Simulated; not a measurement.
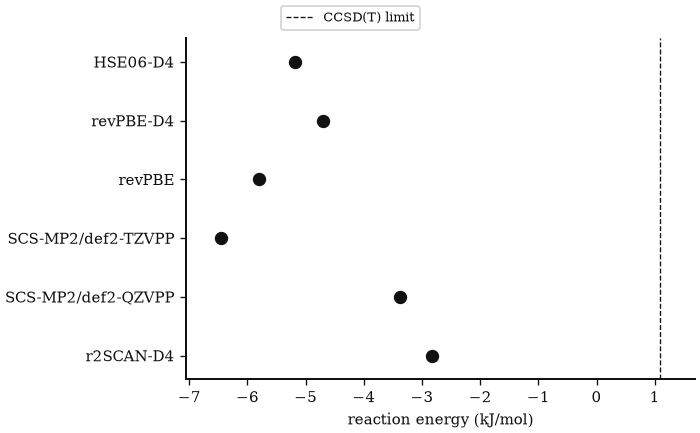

Electronic reaction energy of HfCl₄ ([Cl][Hf]([Cl])([Cl])[Cl]) + C₃H₉ClFNSn (CC[N](C)[SnH]([F])[Cl]) → C₃H₈Cl₃HfN (CC[N](C)[Hf]([Cl])([Cl])[Cl]) + SnHCl₂F ([F][SnH]([Cl])[Cl]) (SMILES in brackets) at several levels (functionals in def2-TZVPP unless a basis is named), isolated molecules at PBE0-D4 triple-zeta geometries, minima by their frequencies, no zero-point or thermal terms. The line is frozen-core CCSD(T) at the basis limit (MP2 extrapolated from triple and quadruple zeta, plus CCSD(T) less MP2 in a smaller set). No dispersion term is added to revPBE. The distance of SCS-MP2/def2-TZVPP and SCS-MP2/def2-QZVPP to the limit includes basis error. Core potentials past Kr. The limit lies 6.0 kJ/mol from CCSD(T)/def2-TZVPP, so the line itself is uncertain by a part of that.

Which level comes closest to the line (CCSD(T) limit), and which misses most?

Closest r2SCAN-D4 (−2.8 kJ/mol), against 1.1 kJ/mol; farthest SCS-MP2/def2-TZVPP (−6.5 kJ/mol).

What range do the values span, the line included?

From −6.5 kJ/mol (SCS-MP2/def2-TZVPP) to 1.1 kJ/mol (CCSD(T) limit).

Known limits of this run: outer-core shells are correlated without core-valence functions, which makes the correlated values less sure; spin-orbit coupling is left out, and with Sn and Hf it can shift these values; one conformer of each flexible molecule.
